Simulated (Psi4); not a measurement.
**Single-point calculation of AlNH₂ClF**

The run: single-point calculation of AlNH₂ClF. Method and program: B3LYP/6-31G*, RKS (Psi4 1.11).

The geometry comes from this level: PBE0-D4/def2-TZVP.

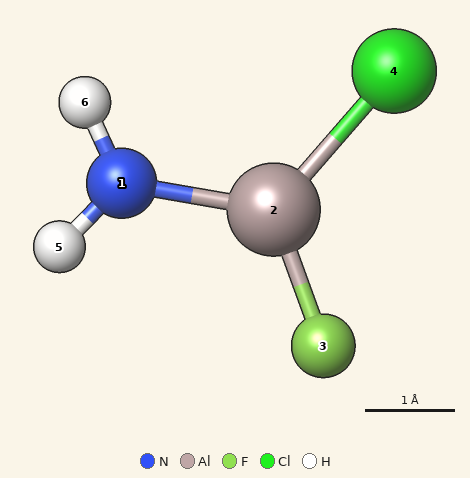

The structure as given in the input (ball-and-stick view, seen on its broad side; atoms are numbered from 1 in the order of the input). Sticks mark near contacts.

## Input (alclfh2n.py)
```python
import psi4

psi4.set_memory(1600000000)
psi4.set_num_threads(1)
psi4.set_output_file('output.dat', False)

mol = psi4.geometry("""
N     -0.112300     0.982600    -0.025800
Al     0.152500    -0.739100     0.092300
F      1.041800    -1.345500     1.331100
Cl    -0.641100    -2.049400    -1.313600
H      0.246300     1.661500     0.624800
H     -0.645100     1.426000    -0.754900
units angstrom
symmetry c1
""")

psi4.set_options({
    'basis': '6-31G*',
    'scf_type': 'df',
    'guess': 'sad',
})

result, w = psi4.energy("b3lyp", return_wfn=True)
print(f'total energy {result:.8f} hartree = {result * 27.211386:.5f} eV')
```

Machine: 1 thread of Intel Xeon @ 2.90GHz (Ice Lake), 192 GiB of memory available, shared host.

Launched with:
```bash
python alclfh2n.py
```

## What the program printed
```
Psi4 1.11 release

   => Loading Basis Set <=

    Name: 6-31G*
    Role: ORBITAL
    Keyword: BASIS

         ---------------------------------------------------------
                                   SCF
                              RKS Reference
                        1 Threads,   1525 MiB Core
         ---------------------------------------------------------

  ==> Geometry <==

    Molecular point group: c1
    Full point group: C1

    Geometry (in Angstrom), charge = 0, multiplicity = 1:

       Center              X                  Y                   Z               Mass
    ------------   -----------------  -----------------  -----------------  -----------------
         N           -0.107290319903     2.016951446500     0.166515035717    14.003074004430
         AL           0.157509680097     0.295251446500     0.284615035717    26.981538530000
         F            1.046809680097    -0.311148553500     1.523415035717    18.998403162730
         CL          -0.636090319903    -1.015048553500    -1.121284964283    34.968852682000
         H            0.251309680097     2.695851446500     0.817115035717     1.007825032230
         H           -0.640090319903     2.460351446500    -0.562584964283     1.007825032230

  Running in c1 symmetry.

  Rotational constants: A =      0.21441  B =      0.10544  C =      0.07068 [cm^-1]
  Rotational constants: A =   6427.80865  B =   3160.88765  C =   2118.90965 [MHz]
  Nuclear repulsion =  197.663466503535602

  Charge       = 0
  Multiplicity = 1
  Electrons    = 48
  Nalpha       = 24
  Nbeta        = 24

  ==> Algorithm <==

  SCF Algorithm Type is DF.
  DIIS enabled.
  MOM disabled.
  Fractional occupation disabled.
  Guess Type is SAD.
  Energy threshold   = 1.00e-06
  Density threshold  = 1.00e-06
  Integral threshold = 1.00e-12

  ==> Primary Basis <==

  Basis Set: 6-31G*
    Blend: 6-31G*
    Number of shells: 32
    Number of basis functions: 72
    Number of Cartesian functions: 72
    Spherical Harmonics?: false
    Max angular momentum: 2

  ==> DFT Potential <==

   => LibXC <=

    Version 7.1.2

   => Composite Functional: B3LYP <=

    B3LYP Hyb-GGA Exchange-Correlation Functional

    Deriv               =              1
    GGA                 =           TRUE
    Meta                =          FALSE

    Exchange Hybrid     =           TRUE
    MP2 Hybrid          =          FALSE

   => Exchange Functionals <=

    0.0800   Slater exchange
    0.7200         Becke 88

   => Exact (HF) Exchange <=

    0.2000               HF

   => Correlation Functionals <=

    0.1900   Vosko, Wilk & Nusair (VWN5_RPA)
    0.8100   Lee, Yang & Parr

   => LibXC Density Thresholds  <==

    XC_HYB_GGA_XC_B3LYP:  1.00E-15

   => Molecular Quadrature <=

    Radial Scheme          =       TREUTLER
    Pruning Scheme         =           NONE
    Nuclear Scheme         =       TREUTLER

    Blocking Scheme        =         OCTREE
    BS radius alpha        =              1
    Pruning alpha          =              1
    Radial Points          =             75
    Spherical Points       =            302
    Total Points           =         130298
    Total Blocks           =           1047
    Max Points             =            253
    Max Functions          =             70
    Weights Tolerance      =       1.00E-15

   => Loading Basis Set <=

    Name: (6-31G* AUX)
    Role: JKFIT
    Keyword: DF_BASIS_SCF

  ==> Integral Setup <==

  DFHelper Memory: AOs need 0.021 GiB; user supplied 0.908 GiB.
  SCF_SUBTYPE=INCORE selected. In-core MEM_DF algorithm will be used.
  Using in-core AOs.

  ==> MemDFJK: Density-Fitted J/K Matrices <==

    J tasked:                   Yes
    K tasked:                   Yes
    wK tasked:                   No
    Memory [MiB]:               929
    Algorithm:                 Core
    Schwarz Cutoff:           1E-12
    Mask sparsity (%):       2.2377
    Fitting Condition:        1E-10

   => Auxiliary Basis Set <=

  Basis Set: (6-31G* AUX)
    Blend: CC-PVDZ-JKFIT
    Number of shells: 138
    Number of basis functions: 472
    Number of Cartesian functions: 472
    Spherical Harmonics?: false
    Max angular momentum: 3

  Cached 100.0% of DFT collocation blocks in 0.209 [GiB].

  Minimum eigenvalue in the overlap matrix is 6.0737237699E-03.
  Reciprocal condition number of the overlap matrix is 1.0185979592E-03.
    Using symmetric orthogonalization.

  ==> Pre-Iterations <==

  SCF Guess: Superposition of Atomic Densities via on-the-fly atomic UHF (no occupation information).

   -------------------------
    Irrep   Nso     Nmo
   -------------------------
     A         72      72
   -------------------------
    Total      72      72
   -------------------------

  ==> Iterations <==

                           Total Energy        Delta E     RMS |[F,P]|

   @DF-RKS iter SAD:  -857.96090322000259   -8.57961e+02   0.00000e+00
   @DF-RKS iter   1:  -858.24775587909460   -2.86853e-01   1.29881e-02 DIIS/ADIIS
   @DF-RKS iter   2:  -857.58162761334222    6.66128e-01   1.98107e-02 DIIS/ADIIS
   @DF-RKS iter   3:  -858.59582243509237   -1.01419e+00   1.97099e-03 DIIS/ADIIS
   @DF-RKS iter   4:  -858.60433188323793   -8.50945e-03   1.21839e-03 DIIS/ADIIS
   @DF-RKS iter   5:  -858.60694036978555   -2.60849e-03   3.41748e-04 DIIS/ADIIS
   @DF-RKS iter   6:  -858.60715874066739   -2.18371e-04   6.41993e-05 DIIS
   @DF-RKS iter   7:  -858.60716754108466   -8.80042e-06   1.90216e-05 DIIS
   @DF-RKS iter   8:  -858.60716862958805   -1.08850e-06   2.74777e-06 DIIS
   @DF-RKS iter   9:  -858.60716865073812   -2.11501e-08   4.50052e-07 DIIS
  Energy and wave function converged.

  ==> Post-Iterations <==

   Electrons on quadrature grid:
      Ntotal   =   47.9999504809 ; deviation = -4.952e-05

    Orbital Energies [Eh]
    ---------------------

    Doubly Occupied:

       1A   -101.533581     2A    -56.083648     3A    -24.666120
       4A    -14.325811     5A     -9.452526     6A     -7.212636
       7A     -7.208540     8A     -7.208048     9A     -4.172170
      10A     -2.728179    11A     -2.724850    12A     -2.722545
      13A     -1.141576    14A     -0.845576    15A     -0.814142
      16A     -0.498423    17A     -0.474263    18A     -0.424654
      19A     -0.406888    20A     -0.404066    21A     -0.377032
      22A     -0.336376    23A     -0.329567    24A     -0.275037

    Virtual:

      25A     -0.028235    26A      0.006985    27A      0.060379
      28A      0.068593    29A      0.125376    30A      0.155843
      31A      0.173031    32A      0.173452    33A      0.280277
      34A      0.300532    35A      0.373892    36A      0.441572
      37A      0.494637    38A      0.496497    39A      0.517858
      40A      0.554619    41A      0.624435    42A      0.679412
      43A      0.705825    44A      0.752465    45A      0.829456
      46A      0.875318    47A      0.875406    48A      0.901918
      49A      0.914452    50A      0.959747    51A      0.982410
      52A      1.076881    53A      1.149975    54A      1.266239
      55A      1.280068    56A      1.291272    57A      1.373936
      58A      1.667196    59A      1.672812    60A      1.805623
      61A      1.858839    62A      1.900518    63A      2.003608
      64A      2.018928    65A      2.064138    66A      2.181763
      67A      2.324412    68A      2.398959    69A      2.652637
      70A      3.666069    71A      4.236102    72A      4.281274

    Final Occupation by Irrep:
              A
    DOCC [    24 ]
    NA   [    24 ]
    NB   [    24 ]

  @DF-RKS Final Energy:  -858.60716865073812

   => Energetics <=

    Nuclear Repulsion Energy =            197.6634665035356022
    One-Electron Energy =               -1582.3028117629792177
    Two-Electron Energy =                 578.6168213489786467
    DFT Exchange-Correlation Energy =     -52.5846447402731485
    Empirical Dispersion Energy =           0.0000000000000000
    VV10 Nonlocal Energy =                  0.0000000000000000
    Total Energy =                       -858.6071686507381173

Computation Completed

Properties will be evaluated at   0.000000,   0.000000,   0.000000 [a0]

Properties computed using the SCF density matrix

 Multipole Moments:

 ------------------------------------------------------------------------------------
     Multipole            Electronic (a.u.)      Nuclear  (a.u.)        Total (a.u.)
 ------------------------------------------------------------------------------------

 L = 1.  Multiply by 2.5417464519 to convert [e a0] to [Debye]
 Dipole X            :          0.7869332           -0.9154501           -0.1285170
 Dipole Y            :         -4.7065004            5.7768350            1.0703346
 Dipole Z            :          0.4172694           -0.4364857           -0.0192163
 Magnitude           :                                                    1.0781938

 ------------------------------------------------------------------------------------

	total time  =          4 seconds =       0.07 minutes
```

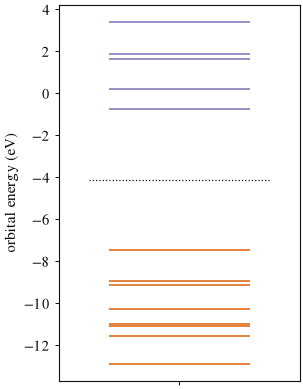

Orbital energies near the frontier; the dotted line parts filled from empty levels, and levels within 0.02 eV of each other stand side by side. Highest filled −7.48 eV, lowest empty −0.77 eV, 6.71 eV apart.

## Key numbers

```tsv
quantity	value
outcome	converged
total energy	−858.607169 hartree
basis functions	72
HOMO	−7.48 eV
LUMO	−0.77 eV
dipole moment	2.74 D
wall time	6.3 s
peak memory	0.43 GiB
```
